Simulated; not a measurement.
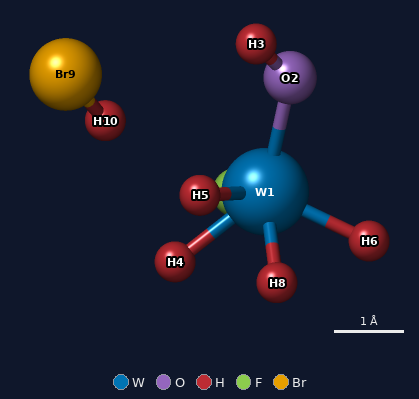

*The structure as given in the input (ball-and-stick view, seen at a tilt; atoms are numbered from 1 in the order of the input). Sticks mark near contacts.*

Bond lengths as drawn: Br–H 1.43 Å, F–W 1.90 Å, H–O 0.96 Å, H–W 1.67 to 1.69 Å and O–W 1.87 Å.

# WH6BrOF: nudged elastic band (part 1 of 2)

The run: nudged elastic band of WH6BrOF. Method and program: RKS r2SCANh-D4/def2-SVP.

The run did not end well. One setting was made poor on purpose. It belongs to a series of runs on one base structure; here: band between the two ends.

### Input
```yaml
crystal:
  periodic: [false, false, false]
  atoms:
    - { symbol: W, position_ang: [-0.356282, -0.261212, 0.19855] }
    - { symbol: O, position_ang: [-0.951764, 0.293967, 1.883327] }
    - { symbol: H, position_ang: [-0.521043, 0.866647, 2.527432] }
    - { symbol: H, position_ang: [1.103184, -0.189131, -0.617119] }
    - { symbol: H, position_ang: [0.625823, 1.057867, 0.468643] }
    - { symbol: H, position_ang: [-1.748736, -0.020004, -0.721467] }
    - { symbol: F, position_ang: [0.010325, -2.115163, -0.003713] }
    - { symbol: H, position_ang: [-0.303075, 0.916496, -0.998187] }
    - { symbol: Br, position_ang: [2.256204, -1.44452, 2.194461] }
    - { symbol: H, position_ang: [1.760266, -2.435548, 1.296873] }
basis:
  gaussian: { orbitals: def2-SVP }
hamiltonian:
  xc: r2scanh
  dispersion: d4
neb:
  order_check: false
  images: 7
  f_tol: 0.05
  max_iterations: 41
  max_displacement: 0.5
  optimiser: fire
  final_atoms:
    - { symbol: W, position_ang: [0.26986143, -0.33618105, -0.03264659] }
    - { symbol: O, position_ang: [-0.16015671, -0.67649346, 2.26445852] }
    - { symbol: H, position_ang: [-0.96222805, -1.19535949, 2.41229131] }
    - { symbol: H, position_ang: [0.88478137, 1.10840786, 0.54955765] }
    - { symbol: H, position_ang: [0.23674124, 0.86640859, -1.18793044] }
    - { symbol: H, position_ang: [-0.75726683, 0.93693982, 0.26778583] }
    - { symbol: F, position_ang: [-1.36601641, -1.27752091, 0.07242832] }
    - { symbol: H, position_ang: [0.65161895, -0.71832731, -1.63814317] }
    - { symbol: Br, position_ang: [2.53015547, -0.97603602, 0.72385927] }
    - { symbol: H, position_ang: [0.54741154, -1.06243902, 2.79713931] }
  initial_path:
    images:
      - { positions_ang: [[-0.356282, -0.261212, 0.19855], [-0.951764, 0.293967, 1.883327], [-0.521043, 0.866647, 2.527432], [1.103184, -0.189131, -0.617119], [0.625823, 1.057867, 0.468643], [-1.748736, -0.020004, -0.721467], [0.010325, -2.115163, -0.003713], [-0.303075, 0.916496, -0.998187], [2.256204, -1.44452, 2.194461], [1.760266, -2.435548, 1.296873]] }
      - { positions_ang: [[-0.26170038, -0.19628079, 0.14716265], [-0.71188685, 0.23021413, 1.98314495], [-0.62019182, 0.60315462, 2.55006782], [1.26227061, -0.16525453, -0.46150055], [0.49796336, 1.22234389, 0.3422933], [-1.73541237, 0.00765969, -0.54593865], [-0.01157491, -2.04850774, 0.00346676], [-0.21911, 0.67940617, -1.18031465], [2.1390633, -1.59685626, 1.88220552], [1.53548107, -2.06648018, 1.50821286]] }
      - { positions_ang: [[-0.16711876, -0.13134959, 0.0957753], [-0.4720097, 0.16646125, 2.0829629], [-0.71934064, 0.33966224, 2.57270365], [1.42135721, -0.14137805, -0.30588211], [0.37010371, 1.38682078, 0.21594359], [-1.72208874, 0.03532338, -0.3704103], [-0.03347483, -1.98185248, 0.01064652], [-0.13514501, 0.44231633, -1.36244231], [2.0219226, -1.74919251, 1.56995005], [1.31069615, -1.69741236, 1.71955272]] }
      - { positions_ang: [[-0.07253714, -0.06641838, 0.04438795], [-0.23213255, 0.10270838, 2.18278084], [-0.81848946, 0.07616986, 2.59533947], [1.58044382, -0.11750158, -0.15026366], [0.24224407, 1.55129768, 0.08959389], [-1.7087651, 0.06298707, -0.19488195], [-0.05537474, -1.91519722, 0.01782628], [-0.05118001, 0.2052265, -1.54456996], [1.90478189, -1.90152877, 1.25769457], [1.08591122, -1.32834454, 1.93089257]] }
      - { positions_ang: [[0.02204448, -0.00148717, -0.00699941], [0.00774461, 0.03895551, 2.28259879], [-0.91763828, -0.18732252, 2.61797529], [1.73953042, -0.09362511, 0.00535478], [0.11438442, 1.71577457, -0.03675581], [-1.69544147, 0.09065076, -0.0193536], [-0.07727465, -1.84854195, 0.02500603], [0.03278499, -0.03186334, -1.72669761], [1.78764119, -2.05386502, 0.94543909], [0.8611263, -0.95927672, 2.14223243]] }
      - { positions_ang: [[0.08399871, -0.08516064, -0.0134112], [-0.03423072, -0.13990673, 2.27806372], [-0.92878572, -0.43933176, 2.5665543], [1.52584316, 0.20688314, 0.1414055], [0.14497363, 1.50343307, -0.32454947], [-1.46089781, 0.30222302, 0.05243126], [-0.39946009, -1.70578669, 0.03686161], [0.18749348, -0.20347933, -1.704559], [1.97326976, -1.78440777, 0.89004414], [0.78269761, -0.9850673, 2.30595915]] }
      - { positions_ang: [[0.14595295, -0.16883411, -0.019823], [-0.07620605, -0.31876898, 2.27352865], [-0.93993316, -0.69134101, 2.5151333], [1.3121559, 0.50739138, 0.27745622], [0.17556283, 1.29109158, -0.61234313], [-1.22635415, 0.51379529, 0.12421612], [-0.72164553, -1.56303143, 0.04871718], [0.34220197, -0.37509532, -1.68242039], [2.15889833, -1.51495052, 0.83464918], [0.70426892, -1.01085787, 2.46968587]] }
      - { positions_ang: [[0.20790719, -0.25250758, -0.02623479], [-0.11818138, -0.49763122, 2.26899359], [-0.9510806, -0.94335025, 2.46371231], [1.09846863, 0.80789962, 0.41350693], [0.20615204, 1.07875008, -0.90013679], [-0.99181049, 0.72536755, 0.19600097], [-1.04383097, -1.42027617, 0.06057275], [0.49691046, -0.54671132, -1.66028178], [2.3445269, -1.24549327, 0.77925422], [0.62584023, -1.03664845, 2.63341259]] }
      - { positions_ang: [[0.26986143, -0.33618105, -0.03264659], [-0.16015671, -0.67649346, 2.26445852], [-0.96222805, -1.19535949, 2.41229131], [0.88478137, 1.10840786, 0.54955765], [0.23674124, 0.86640859, -1.18793044], [-0.75726683, 0.93693982, 0.26778583], [-1.36601641, -1.27752091, 0.07242832], [0.65161895, -0.71832731, -1.63814317], [2.53015547, -0.97603602, 0.72385927], [0.54741154, -1.06243902, 2.79713931]] }
```

Run on 4 threads of Arm Neoverse V2, 24 GiB of memory available, shared host.

Run as:
```bash
dft run input.yaml --threads 4 --pin off --max-ram 5120MiB --backend cpu --events-out ev --progress --plain --runs-dir out
```

### Output
```
Engine: dft, aarch64-unknown-linux-gnu
Functional definition: r2SCANh
  parameter a = 0.1
  parameter k0 = 0.174
  parameter k1 = 0.065
  parameter a1 = 4.9479
  exchange = (1 - a)*r2scan_x(k0 = k0, k1 = k1, a1 = a1) + a*exact_x
  correlation = r2scan_c
1295 factors; integrals over basis functions are off by at most 4.7e-4 eV
mean field evaluation 1: about -76714.8296 eV, gradient 5.3e1 eV
mean field evaluation 2: about -76683.0317 eV, gradient 1.4e2 eV
mean field evaluation 4: about -76719.5359 eV, gradient 9.8e0 eV
mean field evaluation 8: about -76719.7472 eV, gradient 5.0e-1 eV
mean field evaluation 16: about -76719.7478 eV, gradient 7.1e-5 eV
mean field -76719.74780710 eV, -2819.3987293982 hartree, gradient 7.0e-5 eV, S^2 0.000000; 0 other end points of the search recorded, 0 dependent functions left out
the calculation of the forces begins
reference -76719.74782547 eV, -2819.3987300732 hartree; 36, 36 occupied and 86, 86 virtual orbitals, 1295 factors
1296 factors; integrals over basis functions are off by at most 7.9e-4 eV
mean field evaluation 32: about -76720.3605 eV, gradient 7.0e-4 eV
mean field -76720.36050760 eV, -2819.4212457263 hartree, gradient 6.7e-5 eV, S^2 0.000000; 0 other end points of the search recorded, 0 dependent functions left out
[... from here on the field's lines of each further geometry are left out, up to the last ...]
NEB iter   1: max|band force component| = 1.489e2 eV/Å  barrier→ = 41.1568 eV  barrier← = 41.7699 eV  Δτ_max = 0.5000 Å  (289 SCF iters)
NEB iter   2: max|band force component| = 1.353e1 eV/Å  barrier→ = 7.3250 eV  barrier← = 7.9381 eV  Δτ_max = 0.0536 Å  (261 SCF iters)
NEB iter   3: max|band force component| = 9.775e0 eV/Å  barrier→ = 6.8858 eV  barrier← = 7.4989 eV  Δτ_max = 0.0927 Å  (240 SCF iters)
NEB iter   4: max|band force component| = 4.282e0 eV/Å  barrier→ = 6.1193 eV  barrier← = 6.7324 eV  Δτ_max = 0.1066 Å  (257 SCF iters)
NEB iter   5: max|band force component| = 5.686e0 eV/Å  barrier→ = 5.1945 eV  barrier← = 5.8075 eV  Δτ_max = 0.0215 Å  (262 SCF iters)
NEB iter   6: max|band force component| = 4.097e0 eV/Å  barrier→ = 4.9997 eV  barrier← = 5.6128 eV  Δτ_max = 0.0366 Å  (235 SCF iters)
NEB iter   7: max|band force component| = 2.936e0 eV/Å  barrier→ = 4.6393 eV  barrier← = 5.2523 eV  Δτ_max = 0.0445 Å  (238 SCF iters)
NEB iter   8: max|band force component| = 4.401e0 eV/Å  barrier→ = 4.1685 eV  barrier← = 4.7816 eV  Δτ_max = 0.0171 Å  (239 SCF iters)
NEB iter   9: max|band force component| = 2.587e0 eV/Å  barrier→ = 4.0481 eV  barrier← = 4.6612 eV  Δτ_max = 0.0265 Å  (237 SCF iters)
NEB iter  10: max|band force component| = 2.180e0 eV/Å  barrier→ = 3.8176 eV  barrier← = 4.4306 eV  Δτ_max = 0.0104 Å  (240 SCF iters)
NEB iter  11: max|band force component| = 2.096e0 eV/Å  barrier→ = 3.7134 eV  barrier← = 4.3265 eV  Δτ_max = 0.0205 Å  (236 SCF iters)
NEB iter  12: max|band force component| = 1.931e0 eV/Å  barrier→ = 3.5136 eV  barrier← = 4.1266 eV  Δτ_max = 0.0298 Å  (236 SCF iters)
NEB iter  13: max|band force component| = 1.887e0 eV/Å  barrier→ = 3.2340 eV  barrier← = 3.8470 eV  Δτ_max = 0.0381 Å  (236 SCF iters)
NEB iter  14: max|band force component| = 1.826e0 eV/Å  barrier→ = 2.8962 eV  barrier← = 3.5093 eV  Δτ_max = 0.0448 Å  (235 SCF iters)
NEB iter  15: max|band force component| = 1.737e0 eV/Å  barrier→ = 2.5235 eV  barrier← = 3.1366 eV  Δτ_max = 0.0496 Å  (237 SCF iters)
NEB iter  16: max|band force component| = 1.612e0 eV/Å  barrier→ = 2.1374 eV  barrier← = 2.7505 eV  Δτ_max = 0.0582 Å  (235 SCF iters)
NEB iter  17: max|band force component| = 1.634e0 eV/Å  barrier→ = 1.7479 eV  barrier← = 2.3610 eV  Δτ_max = 0.0714 Å  (234 SCF iters)
NEB iter  18: max|band force component| = 1.557e0 eV/Å  barrier→ = 1.5219 eV  barrier← = 2.1350 eV  Δτ_max = 0.0860 Å  (230 SCF iters)
NEB iter  19: max|band force component| = 1.341e0 eV/Å  barrier→ = 1.2893 eV  barrier← = 1.9024 eV  Δτ_max = 0.1000 Å  (230 SCF iters)
NEB iter  20: max|band force component| = 9.035e-1 eV/Å  barrier→ = 1.0708 eV  barrier← = 1.6838 eV  Δτ_max = 0.1110 Å  (236 SCF iters)
NEB iter  21: max|band force component| = 7.725e-1 eV/Å  barrier→ = 0.8939 eV  barrier← = 1.5070 eV  Δτ_max = 0.1161 Å  (235 SCF iters)
NEB iter  22: max|band force component| = 8.731e-1 eV/Å  barrier→ = 0.8023 eV  barrier← = 1.4153 eV  Δτ_max = 0.0116 Å  (231 SCF iters)
NEB iter  23: max|band force component| = 6.838e-1 eV/Å  barrier→ = 0.7962 eV  barrier← = 1.4093 eV  Δτ_max = 0.0222 Å  (226 SCF iters)
NEB iter  24: max|band force component| = 6.574e-1 eV/Å  barrier→ = 0.7889 eV  barrier← = 1.4019 eV  Δτ_max = 0.0302 Å  (222 SCF iters)
NEB iter  25: max|band force component| = 7.014e-1 eV/Å  barrier→ = 0.7779 eV  barrier← = 1.3909 eV  Δτ_max = 0.0347 Å  (223 SCF iters)
NEB iter  26: max|band force component| = 5.206e-1 eV/Å  barrier→ = 0.7651 eV  barrier← = 1.3781 eV  Δτ_max = 0.0364 Å  (226 SCF iters)
NEB iter  27: max|band force component| = 4.581e-1 eV/Å  barrier→ = 0.7561 eV  barrier← = 1.3691 eV  CI = image 6  Δτ_max = 0.0404 Å  (224 SCF iters)
NEB iter  28: max|band force component| = 5.200e-1 eV/Å  barrier→ = 0.7624 eV  barrier← = 1.3754 eV  CI = image 6  Δτ_max = 0.0484 Å  (226 SCF iters)
NEB iter  29: max|band force component| = 5.177e-1 eV/Å  barrier→ = 0.7704 eV  barrier← = 1.3834 eV  CI = image 6  Δτ_max = 0.0590 Å  (222 SCF iters)
NEB iter  30: max|band force component| = 4.509e-1 eV/Å  barrier→ = 0.7770 eV  barrier← = 1.3901 eV  CI = image 6  Δτ_max = 0.0729 Å  (226 SCF iters)
NEB iter  31: max|band force component| = 5.417e-1 eV/Å  barrier→ = 0.7753 eV  barrier← = 1.3884 eV  CI = image 6  Δτ_max = 0.0889 Å  (230 SCF iters)
NEB iter  32: max|band force component| = 5.167e-1 eV/Å  barrier→ = 0.7556 eV  barrier← = 1.3686 eV  CI = image 6  Δτ_max = 0.0132 Å  (225 SCF iters)
NEB iter  33: max|band force component| = 6.374e-1 eV/Å  barrier→ = 0.7495 eV  barrier← = 1.3625 eV  CI = image 6  Δτ_max = 0.0234 Å  (222 SCF iters)
NEB iter  34: max|band force component| = 1.016e0 eV/Å  barrier→ = 0.7440 eV  barrier← = 1.3570 eV  CI = image 6  Δτ_max = 0.0095 Å  (225 SCF iters)
NEB iter  35: max|band force component| = 4.580e-1 eV/Å  barrier→ = 0.7426 eV  barrier← = 1.3557 eV  CI = image 6  Δτ_max = 0.0123 Å  (212 SCF iters)
NEB iter  36: max|band force component| = 6.488e-1 eV/Å  barrier→ = 0.7399 eV  barrier← = 1.3530 eV  CI = image 6  Δτ_max = 0.0015 Å  (215 SCF iters)
NEB iter  37: max|band force component| = 5.499e-1 eV/Å  barrier→ = 0.7396 eV  barrier← = 1.3526 eV  CI = image 6  Δτ_max = 0.0028 Å  (175 SCF iters)
NEB iter  38: max|band force component| = 3.761e-1 eV/Å  barrier→ = 0.7389 eV  barrier← = 1.3520 eV  CI = image 6  Δτ_max = 0.0035 Å  (180 SCF iters)
NEB iter  39: max|band force component| = 2.745e-1 eV/Å  barrier→ = 0.7380 eV  barrier← = 1.3510 eV  CI = image 6  Δτ_max = 0.0034 Å  (192 SCF iters)
NEB iter  40: max|band force component| = 3.368e-1 eV/Å  barrier→ = 0.7366 eV  barrier← = 1.3497 eV  CI = image 6  Δτ_max = 0.0027 Å  (192 SCF iters)
the calculation of the forces begins
reference -76719.01182621 eV, -2819.3716825992 hartree; 36, 36 occupied and 86, 86 virtual orbitals, 1297 factors
these checks for a lower state are left out or cut short: starts, cluster_reference, orbital_swaps, neighbouring_geometries, increment
1297 factors; integrals over basis functions are off by at most 7.1e-4 eV
mean field -76719.96591159 eV, -2819.4067445901 hartree, gradient 4.3e-5 eV, S^2 0.000000; 0 other end points of the search recorded, 0 dependent functions left out
the calculation of the forces begins
reference -76719.96593031 eV, -2819.4067452783 hartree; 36, 36 occupied and 86, 86 virtual orbitals, 1297 factors
NEB iter  41: max|band force component| = 4.285e-1 eV/Å  barrier→ = 0.7350 eV  barrier← = 1.3481 eV  CI = image 6  Δτ_max = 0.0029 Å  (196 SCF iters)
```

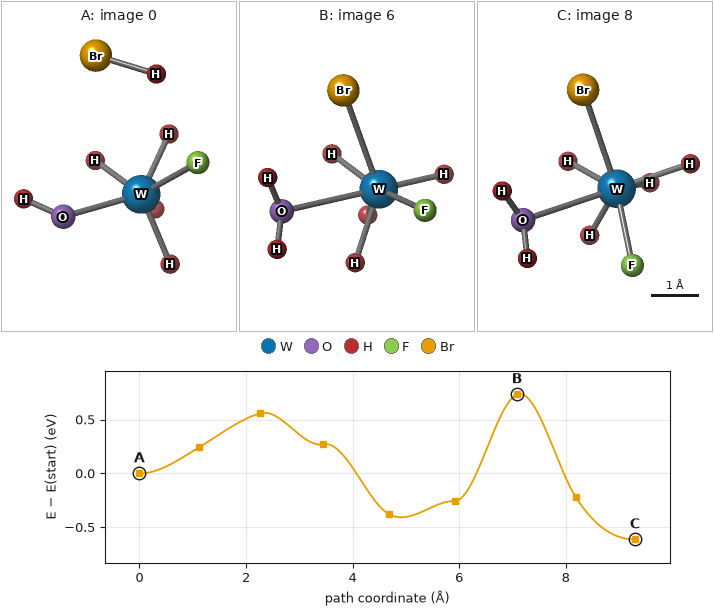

*Images of the last band (counted from 0; ball-and-stick, seen at a tilt) above the energy along the path; the line is a cubic interpolation that uses the forces.*

The highest image is number 6, 0.735 eV above the start and 1.348 eV above the end (the climbing image); the end lies 0.613 eV below the start. A further maximum stands at image 2, 0.558 eV from the start. The path is 9.30 Å long. The band had not converged after 41 iterations.

The r2SCANh-D4/def2-SVP path search behind this (10 atoms in its input) lasted 17 min of wall time on 4 threads of Arm Neoverse V2. The machine was shared with other jobs. The program was a development build.
